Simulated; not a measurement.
System: AsP (honeycomb bilayer).

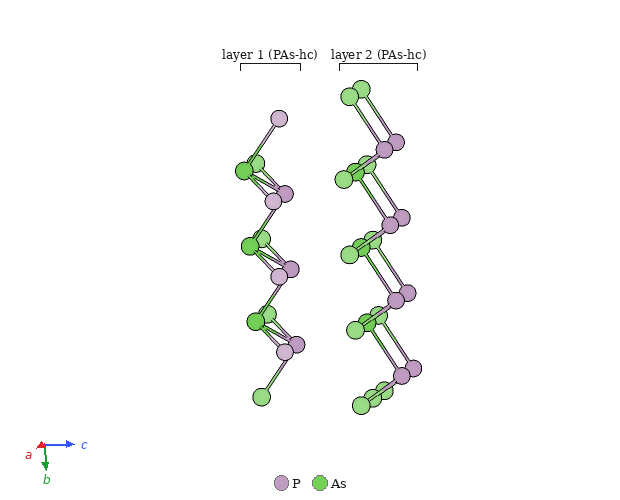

The structure (phosphorus pink, arsenic green). 1×3×1 cells are drawn. Some periodic images of atoms are drawn too.

The cell holds 4 atoms: 2 P and 2 As. Cell: a = 3.440 Å, b = 3.440 Å, c = 34.200 Å, α = 90.0°, β = 90.0°, γ = 120.0°. Regions: layer 1 (PAs-hc), 2 atoms (1 P and 1 As); layer 2 (PAs-hc), 2 atoms (1 P and 1 As). Vacuum lies along c.

```xyz
4
Lattice="3.4396 0.0000 0.0000 -1.7198 2.9788 0.0000 0.0000 0.0000 34.2000" Properties=species:S:1:pos:R:3
P     0.0000    1.9858   15.6584
As    1.7198    0.9929   14.3382
P     0.0000    0.0000   19.8618
As    1.7198    0.9929   18.5458
```

The structure was relaxed with PBE-D3(BJ). At the settings of the band run the largest force is still 0.11 eV/Å. The runs that relaxed it are not among those shown.

Gaps computed with an electronic-structure code without a self-energy: PBE 0.55 eV, PBE+SOC 0.52 eV and HSE06 1.11 eV.

Question: Estimate the G0W0@PBE gap with 6×6×1 mesh, 516 empty bands, screening to 75 eV, PAW set soft_1 files.

About 1.31 eV: on its mesh the run moves the gap from 0.65 eV by +0.77 eV, and the mesh misses the edges by 0.11 eV. Among the scalar-relativistic levels given, HSE06 is nearest (−0.20 eV). Bands and cutoff are finite, so the gap is not at the basis limit. The miss can reach some tenths of an eV and take either sign; the mesh is an error of its own. The mesh in the plane is coarse for a sheet; gap and any exciton binding can still move on denser ones. The many-body steps are scalar-relativistic: spin-orbit coupling is not in them.

Measured cost of this study's runs, whether or not they are used above (AsP, 4 atoms, k-mesh 6×6×1, cutoff 420 eV), all on 4 threads of Arm Neoverse V1, shared host:

| run | level | empty bands | screening cutoff | frequencies | wall time |
| --- | --- | --- | --- | --- | --- |
| SCF and bands | PBE | – | – | – | 4.8 s |
| G0W0 | PBE | 516 | 75 eV | contour deformation | 6.6 min |
| SCF and bands | HSE06 | – | – | – | 1.8 min |
| SCF and bands | PBE, spin-orbit | – | – | – | 18 s |

[Paths, hosts, dates, memory and timing lines, banners, echoed tables and standing remarks are left out of the program output.]

[Logs are printed without paths, hosts, clocks, repeated set-up lines and the standing remarks that a program may print on its own settings, such as how far it seeks lower states.]

[Runs of the session that timed out or met a known fault of the program may be left out.]

[Cells called generated may have been cut or substituted from an entry of the Crystallography Open Database or the Materials Project.]

[Hosts, paths, dates, database ids (printed as entryN), source tags and the programs' standing remarks are cut or masked in the printed files.]
